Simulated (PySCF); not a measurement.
# C₈H₁₀: NMR shielding calculation

- system: C₈H₁₀
- method: GIAO PBE0/pcSseg-1 NMR shielding, non-relativistic, gas phase (PySCF 2.14.0)

The geometry comes from this level: GFN2-xTB, MD frame at 250 fs, 400 K. It belongs to a series of runs on one base structure; here: MD frame at 250 fs, 400 K. Figures and captions count atoms from 1; the log counts them from 0 in places.

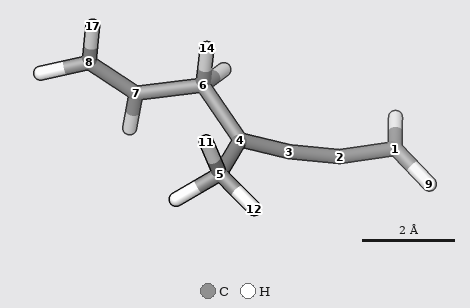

Fig. 1: The structure (stick view, seen at a tilt; atoms are numbered from 1 in the order of the input). Bond lengths as drawn: C–C 1.26 to 1.52 Å and C–H 1.06 to 1.13 Å.

Input:
```
{"job": {"kind": "nmr", "xc": "PBE0", "basis": "pcSseg-1", "pop": false}, "charge": 0, "multiplicity": 1}
C      3.747100     0.565400     0.983000
C      2.601600     0.248800     0.321400
C      1.460700    -0.154500    -0.040300
C      0.269900    -0.672100    -0.267100
C     -0.051400    -1.749100    -1.289100
C     -0.852200    -0.183400     0.633600
C     -2.106300     0.301400    -0.001000
C     -3.377200    -0.101900     0.199500
H      4.684800     0.293300     0.482400
H      3.630300     1.348400     1.739900
H     -0.696500    -2.537200    -0.855600
H      0.863200    -2.170300    -1.792600
H     -0.711600    -1.367300    -2.110800
H     -1.164100    -1.011200     1.303800
H     -0.415400     0.606900     1.237500
H     -1.858400     1.099900    -0.646900
H     -3.700500    -0.922300     0.856500
H     -4.248800     0.268300    -0.357900
```

The first line tells a small driver script what to run in PySCF; the rest is the geometry in Å.

Command:
```bash
OMP_NUM_THREADS=1 python <driver script> task.json out
```

The program's output:
```
coarse grid: 14888 points
cycle   1  E = -310.2190070171  dE =  8.635e-01  |g| = 3.718e-01  |ddm| = 4.053e+00
cycle   2  E = -310.2219474449  dE = -2.940e-03  |g| = 3.795e-01  |ddm| = 7.957e-01
cycle   3  E = -310.2589180610  dE = -3.697e-02  |g| = 7.954e-02  |ddm| = 3.972e-01
cycle   4  E = -310.2600953929  dE = -1.177e-03  |g| = 4.193e-02  |ddm| = 1.092e-01
cycle   5  E = -310.2605052708  dE = -4.099e-04  |g| = 1.818e-02  |ddm| = 5.284e-02
cycle   6  E = -310.2605961989  dE = -9.093e-05  |g| = 3.091e-03  |ddm| = 1.685e-02
cycle   7  E = -310.2605985501  dE = -2.351e-06  |g| = 1.015e-03  |ddm| = 4.026e-03
final grid: 143384 points
cycle   8  E = -310.3105583827  dE = -3.044e-05  |g| = 7.535e-03  |ddm| = 7.273e-02
cycle   9  E = -310.3105534407  dE =  4.942e-06  |g| = 8.809e-03  |ddm| = 1.503e-02
cycle  10  E = -310.3105725754  dE = -1.913e-05  |g| = 2.020e-03  |ddm| = 8.665e-03
cycle  11  E = -310.3105736640  dE = -1.089e-06  |g| = 2.734e-04  |ddm| = 2.031e-03
cycle  12  E = -310.3105736732  dE = -9.287e-09  |g| = 1.970e-04  |ddm| = 4.397e-04
cycle  13  E = -310.3105736843  dE = -1.108e-08  |g| = 4.432e-05  |ddm| = 2.211e-04
cycle  14  E = -310.3105736849  dE = -5.484e-10  |g| = 7.758e-06  |ddm| = 4.674e-05
```

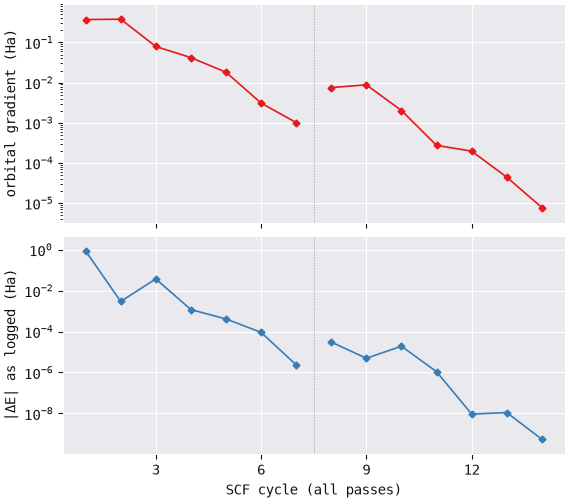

Fig. 2: Convergence of the self-consistent field: orbital gradient and size of the energy change against the SCF cycle. The dotted line marks the change from a coarse to the final integration grid. The first 7 cycles use a coarse grid, the final grid takes over at cycle 8, and the field converges after 14 cycles in all.

```
converged SCF energy = -310.3105736849

GIAO shielding tensors (ppm)
atom      isotropic    diamagn.    paramagn.     s11        s22        s33       span
  0 C       84.503     264.984    -180.481      3.847     82.225    167.436    163.589
  1 C       -9.659     268.206    -277.865    -53.492     -6.068     30.583     84.075
  2 C       14.733     251.538    -236.805     -9.306     -2.406     55.911     65.217
  3 C       54.610     263.598    -208.988     -8.913     17.387    155.357    164.271
  4 C      158.464     245.185     -86.720    139.065    153.513    182.815     43.751
  5 C      135.067     247.025    -111.959    112.470    139.115    153.615     41.145
  6 C       40.643     257.544    -216.900    -71.347     29.444    163.833    235.180
  7 C       61.551     250.977    -189.427    -44.635     68.625    160.661    205.296
  8 H       25.661      28.123      -2.462     23.664     24.260     29.058      5.394
  9 H       25.560      32.315      -6.755     23.527     24.167     28.986      5.459
 10 H       29.247      28.852       0.395     25.598     28.071     34.073      8.475
 11 H       28.634      27.818       0.817     24.578     27.072     34.253      9.676
 12 H       28.787      28.585       0.202     24.955     27.701     33.705      8.750
 13 H       28.330      32.135      -3.805     24.969     28.516     31.504      6.535
 14 H       28.330      32.534      -4.204     23.810     29.286     31.893      8.083
 15 H       25.825      33.437      -7.612     22.537     25.242     29.697      7.160
 16 H       25.729      30.036      -4.306     23.068     25.421     28.698      5.630
 17 H       25.774      27.524      -1.750     23.604     24.882     28.837      5.233
```

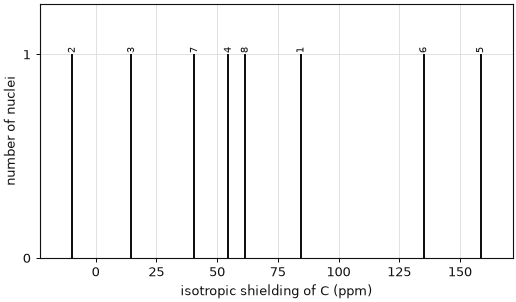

Fig. 3: Isotropic shieldings of the carbon nuclei in this fixed geometry, labelled by atom number; shielding grows to the right, so chemical shift grows to the left. The least shielded is C2 (−9.7 ppm), the most shielded C5 (158.5 ppm).

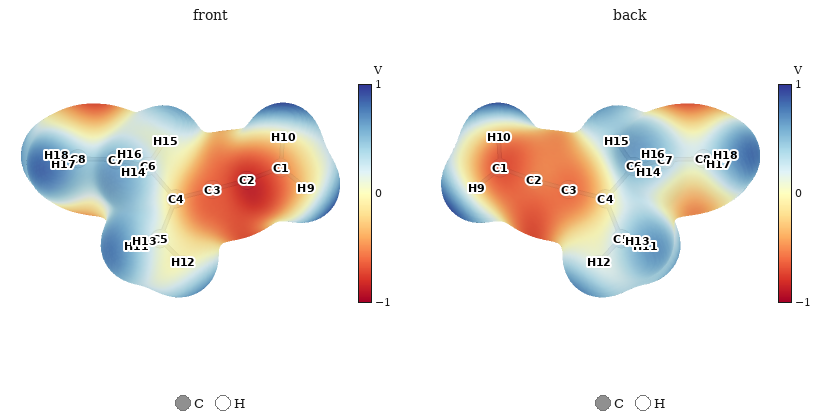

Fig. 4: The electrostatic potential painted on the density surface at 0.002 e/bohr³, seen at a tilt and from behind; the colour scale runs from red (negative) to blue (positive). A positive charge is drawn to the negative regions and a negative charge to the positive ones. Its dipole moment is 0.99 D.

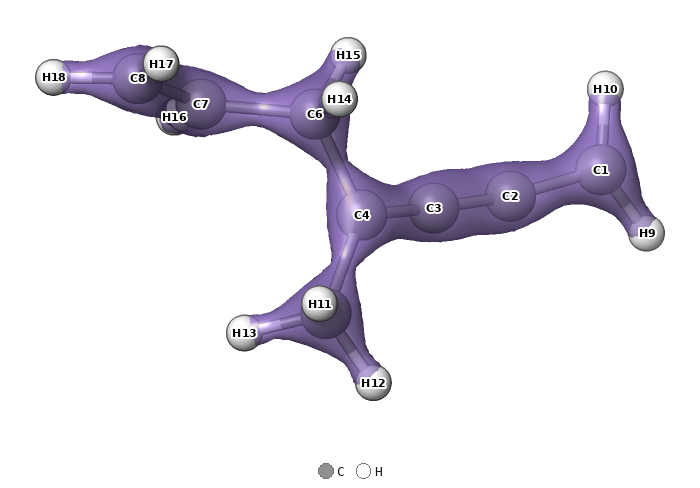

Fig. 5: Isosurface of the total electron density at 1.5 e/Å³ (purple), seen at a tilt. At this value the surface is in one piece. On the grid the lowest density along these lines, outside the cores, is 2.5 e/Å³ (C–C, 1.26 Å), 2 e/Å³ (C–H, 1.06 Å), 2.3 e/Å³ (C–C, 1.32 Å) and 2.1 e/Å³ (C–C, 1.36 Å).

Results in brief:

- outcome: converged
- total energy: −310.310574 hartree
- HOMO: −6.51 eV
- LUMO: −1.50 eV
- dipole moment: 0.99 D
- isotropic shielding, C: −9.7 to 158.5 ppm
- isotropic shielding, H: 25.6 to 29.2 ppm
- hardware: 1 CPU thread, shared host
- wall time: 96 s
- peak memory: 0.83 GiB

Hardware: one thread of Intel Xeon at 2.5 GHz. The machine was shared with other jobs.
